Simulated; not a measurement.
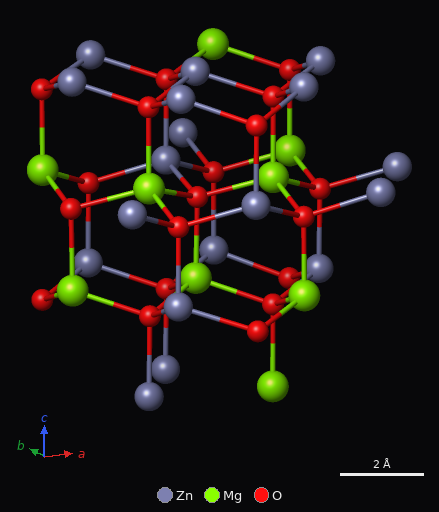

Starting structure of crystalline Zn₃₀Mg₁₈O₄₈ (a generated structure, set up in P1). A ball-and-stick model of the atoms within 5.0 Å of the atom that moves most (axes of the cell of the calculation), seen slightly off an axis.

Theory: DFT, PBEsol, PAW, plane waves.

Set-up: plane-wave cutoff 420 eV; k-point mesh 1 × 1 × 1; mesh shifted by (0.25, 0.25, 0.25); no spin polarisation; cell relaxed at fixed alpha, beta, gamma; force threshold 0.03 eV/Å; at most 80 steps.

```
CELL_PARAMETERS angstrom
9.77187 0.00000 0.00000
0.00000 11.28358 0.00000
0.00000 0.00000 10.28487
ATOMIC_POSITIONS crystal
Zn 0.16526 0.08389 0.24621
Zn 0.16612 0.08285 0.74879
Zn 0.99932 0.33567 0.24716
Zn 0.99831 0.33229 0.74712
Zn 0.33329 0.33411 0.24566
Zn 0.33308 0.33244 0.74830
Zn 0.16756 0.58133 0.24728
Zn 0.16409 0.58156 0.74672
Zn 0.99933 0.83272 0.24697
Zn 0.66340 0.33041 0.24471
Zn 0.50231 0.58366 0.24916
Zn 0.49974 0.58313 0.75119
Zn 0.83534 0.58766 0.74794
Zn 0.66761 0.83211 0.25246
Zn 0.66479 0.83145 0.74762
Zn 0.99902 0.16761 0.49704
Zn 0.00335 0.16367 0.99669
Zn 0.33631 0.16800 0.50149
Zn 0.17066 0.41566 0.99920
Zn 0.99657 0.66555 0.49790
Zn 0.00306 0.66482 0.99592
Zn 0.67010 0.16637 0.99641
Zn 0.49870 0.41732 0.49883
Zn 0.33386 0.66651 0.99965
Zn 0.16587 0.91990 0.99645
Zn 0.83158 0.41802 0.99962
Zn 0.66834 0.66879 0.99788
Zn 0.49690 0.91903 0.49789
Zn 0.50053 0.91703 0.99633
Zn 0.83399 0.91831 0.99655
Mg 0.49971 0.08447 0.24824
Mg 0.49915 0.08426 0.74567
Mg 0.00056 0.83558 0.74560
Mg 0.82921 0.08232 0.24930
Mg 0.83427 0.08015 0.75095
Mg 0.66686 0.33147 0.74631
Mg 0.33284 0.83555 0.24498
Mg 0.33214 0.83293 0.74772
Mg 0.83228 0.58348 0.24610
Mg 0.33294 0.16543 0.99665
Mg 0.16506 0.41559 0.49463
Mg 0.67082 0.16631 0.50006
Mg 0.50139 0.41318 0.99861
Mg 0.33490 0.66625 0.49901
Mg 0.16635 0.91812 0.50060
Mg 0.83228 0.41593 0.49631
Mg 0.66909 0.66772 0.49709
Mg 0.83382 0.91397 0.49670
O 0.99884 0.16698 0.19269
O 0.99929 0.16646 0.68864
O 0.32890 0.16573 0.18661
O 0.33484 0.16694 0.68885
O 0.16729 0.41837 0.18627
O 0.16732 0.41504 0.68804
O 0.99844 0.66899 0.19336
O 0.99818 0.66798 0.68859
O 0.66839 0.16478 0.18784
O 0.66813 0.16742 0.69157
O 0.50047 0.41767 0.18773
O 0.49996 0.41791 0.68980
O 0.33385 0.66650 0.19327
O 0.33422 0.66783 0.68768
O 0.16627 0.91800 0.19133
O 0.16964 0.91632 0.69516
O 0.83405 0.41675 0.18951
O 0.83278 0.41668 0.69213
O 0.66833 0.66685 0.18579
O 0.66569 0.66554 0.69124
O 0.50209 0.91704 0.19329
O 0.49901 0.91671 0.68931
O 0.83121 0.91694 0.19061
O 0.83110 0.91713 0.69265
O 0.16848 0.08357 0.43908
O 0.16697 0.08073 0.94288
O 0.00232 0.33293 0.44147
O 0.99597 0.33290 0.93715
O 0.49742 0.08365 0.43957
O 0.49850 0.08191 0.93939
O 0.33346 0.33251 0.44010
O 0.33073 0.33334 0.93974
O 0.17070 0.58527 0.44275
O 0.16555 0.58107 0.93814
O 0.00202 0.83395 0.43934
O 0.99909 0.83532 0.94101
O 0.83485 0.08373 0.43850
O 0.83499 0.08662 0.94334
O 0.66605 0.33014 0.44380
O 0.66620 0.33131 0.94176
O 0.49951 0.58488 0.43894
O 0.50008 0.58510 0.93942
O 0.33286 0.83452 0.44207
O 0.33358 0.83401 0.94093
O 0.83681 0.58380 0.44136
O 0.83652 0.58499 0.93820
O 0.66866 0.83173 0.44641
O 0.66661 0.83724 0.94142
```

Q: What does the optimiser find from here?

A: Over 6 geometry steps the energy falls by 7.9 meV per atom. The largest force component goes from 0.75 to 0.0005 eV/Å. The pressure goes from 0.20 to 0.00 GPa. The largest move relative to the cell is that of O64, 0.076 Å roughly along [−1 −1 −3]. By element the largest moves are O 0.076 Å, Zn 0.075 Å, Mg 0.069 Å. The drawn cell changes at constant volume: a 9.772 → 9.742 Å (−0.3 %), b 11.284 → 11.251 Å (−0.3 %), c 10.285 → 10.349 Å (+0.6 %). Near-neighbour distances that change, for instance: Zn25–O74 1.897 → 1.969 Å, Zn18–O52 1.927 → 1.987 Å, Mg38–O64 1.923 → 1.974 Å, Zn8–O62 2.020 → 1.972 Å. Bond angles that change, for instance: O64–Mg33–O72 114.8° → 110.8°, Mg33–O64–Mg45 104.8° → 108.7°, Zn2–O64–Mg38 113.9° → 110.6°. The space group stays P1 (No. 1).

History of the run:

| step | E − E(0), meV/atom | largest force component, eV/Å | pressure, GPa |
| --- | --- | --- | --- |
| 0 | 0.00 | 0.7510 | 0.20 |
| 1 | -4.83 | 0.4700 | 0.06 |
| 2 | -7.85 | 0.0154 | 0.10 |
| 3 | -7.82 | 0.0020 | 0.00 |
| 4 | -7.86 | 0.0021 | 0.01 |
| 5 | -7.86 | 0.0005 | 0.00 |
| 6 | -7.88 | 0.0005 | 0.00 |

The end point in the same view:

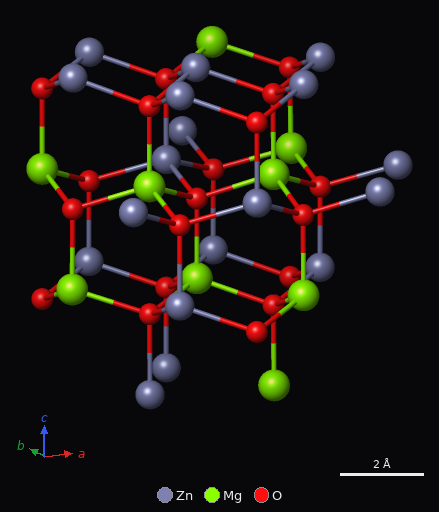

Run time: the run behind this (96 atoms in its input) took 12 s of wall time on one NVIDIA GB300 GPU, with 8 threads of Arm Neoverse V2. The command was `dft run in.yaml --threads 8 --pin off --max-ram 118750MiB --runs-dir r --events-out ev --progress --plain --backend cuda --devices 0,`. The host was shared, so the time is rough. The program was a development build.
